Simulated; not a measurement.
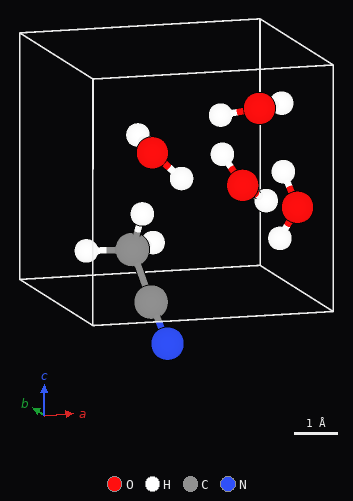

Starting frame of a dynamics run of a periodic cell with 4 H2O + 1 CH3CN at 0.907 g/cm³. A ball-and-stick model of the simulation cell, seen slightly off an axis.

These are results of DFT PBE, scalar-relativistic, plane waves, PAW, not measurements.

Input
```yaml
crystal:
  lattice:
    - [5.915482, 0.0, 0.0]
    - [0.0, 5.915482, 0.0]
    - [0.0, 0.0, 5.915482]
  atoms:
    - { symbol: O, position: [0.90231543, 0.68757083, 0.7006709] }
    - { symbol: H, position: [1.02943427, 0.80065698, 0.6934779] }
    - { symbol: H, position: [0.76872704, 0.78010548, 0.66382078] }
    - { symbol: O, position: [0.24215501, -0.01732951, 0.69019991] }
    - { symbol: H, position: [0.23014999, 0.14114294, 0.73358629] }
    - { symbol: H, position: [0.36430027, -0.01505451, 0.5785508] }
    - { symbol: O, position: [0.65423912, 0.10210088, 0.51234728] }
    - { symbol: H, position: [0.77617522, 0.18120062, 0.42866972] }
    - { symbol: H, position: [0.60514311, 0.21842239, 0.61949631] }
    - { symbol: O, position: [-0.02779728, 0.39693881, 0.34997914] }
    - { symbol: H, position: [-0.0526555, 0.50888308, 0.47495211] }
    - { symbol: H, position: [-0.07832263, 0.47187667, 0.21287463] }
    - { symbol: C, position: [0.38147245, 0.71336498, 0.15314989] }
    - { symbol: C, position: [0.4126464, 0.55974714, -0.03300392] }
    - { symbol: "N", position: [0.44235943, 0.43292718, -0.17981812] }
    - { symbol: H, position: [0.39435831, 0.61977641, 0.31422743] }
    - { symbol: H, position: [0.50868433, 0.84804417, 0.14889515] }
    - { symbol: H, position: [0.21367213, 0.79126146, 0.14250018] }
basis:
  ecutwfc: 420.0
kpoints:
  mp_grid: { grid: [1, 1, 1] }
hamiltonian:
  xc: pbe
scf:
  occupations: { method: fermi_dirac, width: 0.05 }
  lower_state_search: "off"
md:
  timestep: 0.5
  n_steps: 300
  ensemble: nvt_langevin
  temperature: 250.0
  initial_velocities: maxwell_boltzmann
  seed: 37798
  friction: 0.02
```

Command:
```bash
dft run input.yaml --threads 1 --pin off --max-ram 3072MiB --backend cpu --events-out ev --progress --plain --runs-dir out
```

Q: Predict how the run goes.

A: Over the second half the temperature averages 220 K (spread ±26 K). The potential energy still changes at the end, so equilibrium isn't shown. The potential energy in the second half lies on average 24.8 meV per atom above the first frame. Root-mean-square distances from the starting positions over the second half, with the common drift of all atoms taken out: H 0.41 Å, N 0.37 Å, O 0.32 Å, C 0.29 Å. The heavy atoms stay within a fraction of a molecule's size of their starting places; so short a run doesn't tell a liquid from a solid.

Along the run (each row but the first and the last is the mean over the interval that it begins):

```
time (fs)  potential energy (meV/atom)  T (K)
      0.0                          0.0    236
     18.5                         18.1    215
     37.0                         27.5    185
     55.5                         29.3    201
     74.0                         27.5    209
     92.5                         27.3    215
    111.0                         22.5    238
    129.5                         22.2    221
    148.0                         27.0    191
```

The paths of the atoms:

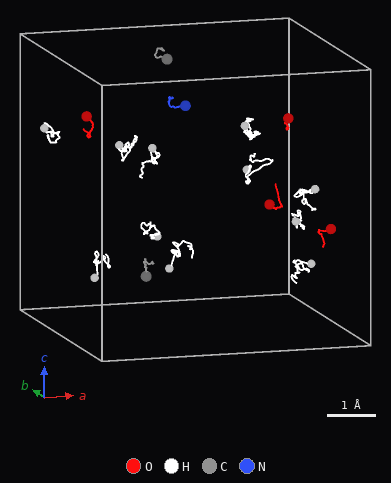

Limits of the set-up: the periodic images lie only 5.9 Å apart, so the values are limited by the cell's size.

The PBE dynamics run behind this (18 atoms in its input) needed 3.8 min of wall time on one thread of Arm Neoverse V2, with a peak memory of 0.31 GiB. The host was shared, so the time is rough. The program was a development build.
